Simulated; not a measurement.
## Electronic structure of CH₃F₃SZr in real space

| atom | x (Å) | y (Å) | z (Å) |
| --- | --- | --- | --- |
| C | 0.1539 | -1.3056 | 0.7847 |
| S | 1.4212 | -0.6482 | -0.3580 |
| Zr | -0.0214 | 1.2288 | -0.8071 |
| F | -1.6693 | 0.5702 | -1.4870 |
| F | 0.8194 | 2.3866 | -2.0468 |
| F | -0.3795 | 2.1183 | 0.8336 |
| H | -0.1665 | -2.2834 | 0.4298 |
| H | 0.5867 | -1.3871 | 1.7801 |
| H | -0.7445 | -0.6796 | 0.8708 |

Geometry: PBE0-D4/def2-TZVP; core potentials replace the inner electrons of Zr.

Level of theory: RKS PBE0-D4/def2-TZVPP.

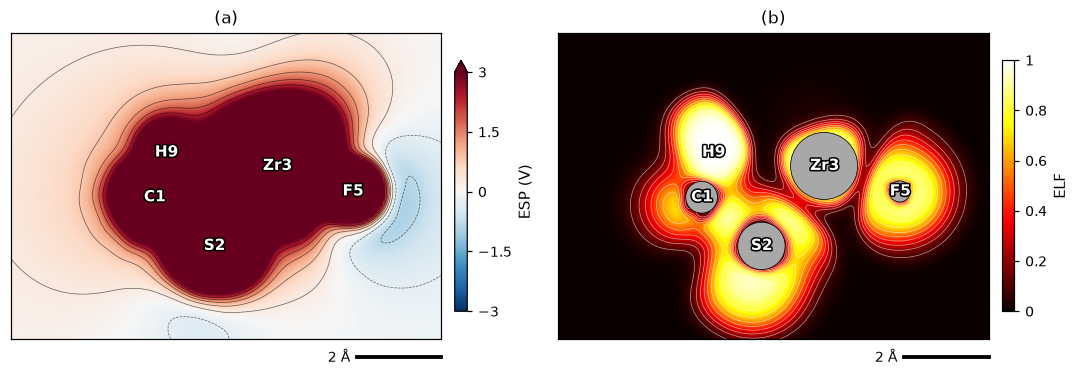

Figure 1. (a) molecular electrostatic potential; (b) ELF on the plane of atoms S2, Zr3 and F5. Grey discs cover the atomic cores in the ELF map.

### Read the bonding off the picture.

Atoms in the plane: C, S, Zr, F and H. C–S (1.83 Å): the ELF peaks at about 0.90 between the atoms: a covalent bond. Zr–F (1.89 Å): the ELF peaks at about 0.85 in the valence shell of F, 0.5 Å from its nucleus, and drops to about 0.25 between the two atoms. Zr–S (2.41 Å): the ELF peaks at about 0.85 in the valence shell of S, 0.9 Å from its nucleus, and is about 0.50 at the midpoint. C–Zr (3.00 Å): the ELF is about 0.15 at the midpoint. C–H (1.10 Å): the ELF climbs to about 1 towards the hydrogen, as it does in any bond to H; a covalent bond by its length. In this plane, outside the dense part of the molecule, the potential is most negative (−1.0 V) near F5.

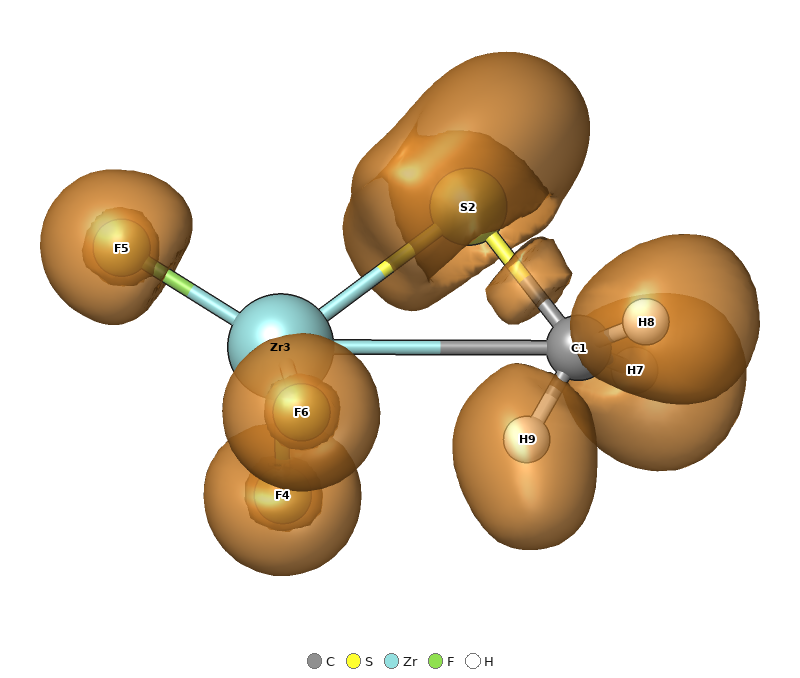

Figure 2. Isosurface of the ELF at 0.75 (orange), seen at a tilt. Core shells and regions of very low density are left out.

### Identify the bonds, lone pairs and shells in this picture.

The surface consists of one region between bonded C–S atoms (shared pairs), three regions around hydrogen nuclei, three regions wrapped around F (the valence shell of each) and one region wrapped around S (its valence shell).

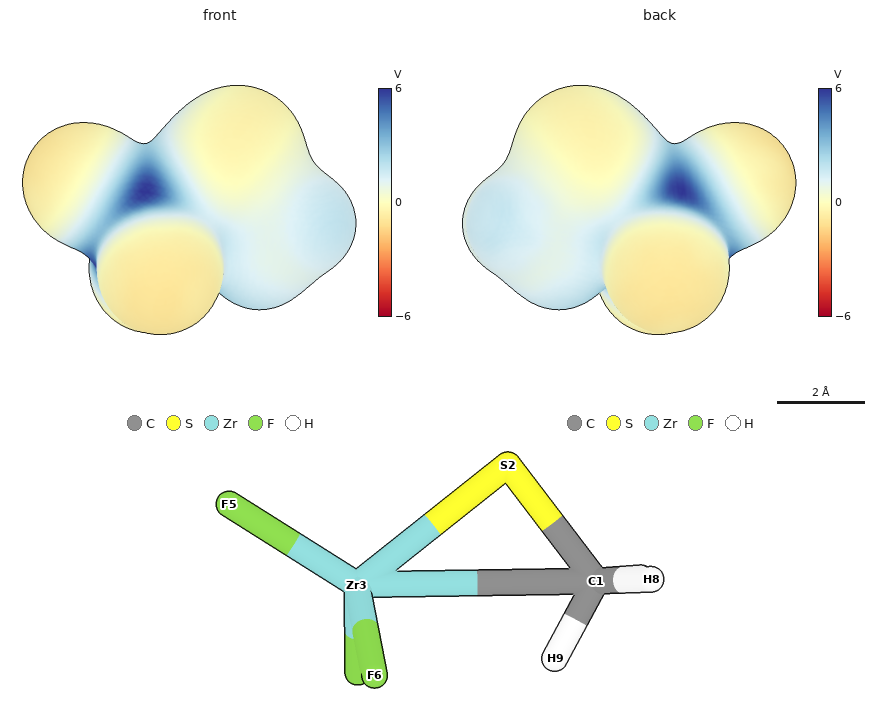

Figure 3. The molecular electrostatic potential painted on the density surface at 0.004 e/bohr³, seen from the front and from behind; the colour scale runs from red (negative) to blue (positive). The bare structure is drawn below in the same view.

### Where is the surface potential most negative and most positive?

The most negative region (about −1.0 V) lies over F4, F5 and F6, the most positive (about +5.7 V) over Zr3.

The PBE0-D4/def2-TZVPP single point behind this (9 atoms in its input) needed 4 s of wall time on 4 threads of Arm Neoverse V2. Launch command: `dft run in.yaml --threads 4 --pin off --events-out ev --progress --plain --max-ram 11315MiB`. The host was shared, and the program was a development build.
